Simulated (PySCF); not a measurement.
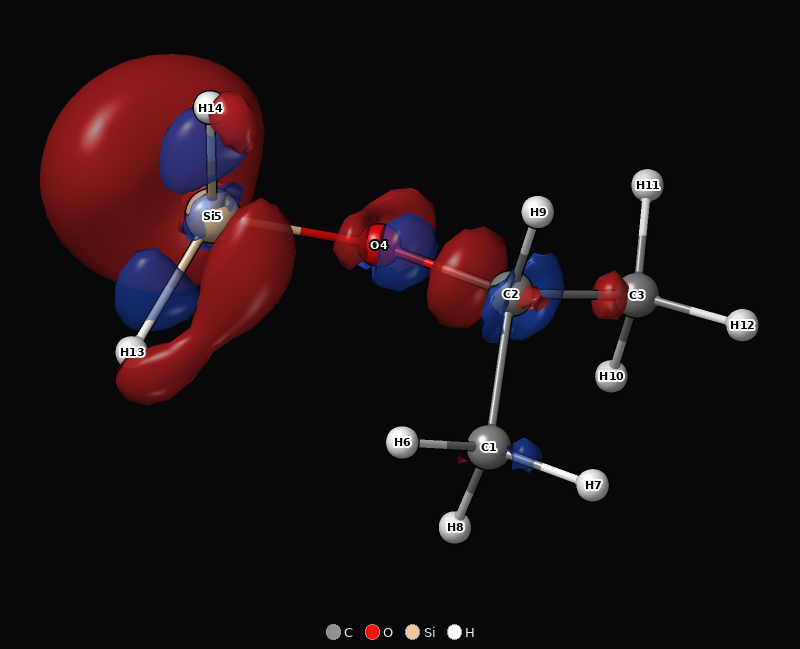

Figure 1: C3H9OSi, doublet, SMILES `CC(C)O[SiH2]`. Fukui function f⁺ = ρ(N+1) − ρ(N) at fixed geometry, surfaces at ±0.04 e/Å³ (red positive, blue negative).

Method: B3LYP/def2-SVP; geometry: GFN2-xTB; program: PySCF. No frequency check shows the geometry to be a minimum. GFN2-xTB doesn't know the spin state, so this open-shell geometry is rough.

Coordinates in Å:

```
C1       0.9996   -1.4448   -0.0500
C2       0.8294    0.0131    0.3592
C3       2.0087    0.8632   -0.1000
O4      -0.3417    0.5663   -0.2044
Si5     -1.8907    0.1401   -0.0420
H6       0.1717   -2.0411    0.3269
H7       1.9291   -1.8403    0.3515
H8       1.0188   -1.5218   -1.1348
H9       0.7426    0.0706    1.4548
H10      2.1044    0.8047   -1.1816
H11      1.8448    1.9015    0.1770
H12      2.9290    0.5134    0.3605
H13     -2.2315   -1.0970   -0.7330
H14     -2.3327    0.1290    1.3477
```

> On which atoms does the density change most on addition of an electron?

f⁺ (Hirshfeld-condensed) is largest on Si5 (0.60); the vertical electron affinity is −0.11 eV (to the singlet anion, which needn't be its lowest state; negative, but this basis has no diffuse functions, so it doesn't show that the anion is unbound). Condensed values hint at sites of nucleophilic attack but needn't mark the atom that reacts. Orbital relaxation makes it negative in places (0.20 e in all).

Cost of the run: 50 s on 1 thread of Intel(R) Xeon(R) Platinum 8488C (Sapphire Rapids) (shared host), peak memory 0.58 GiB.
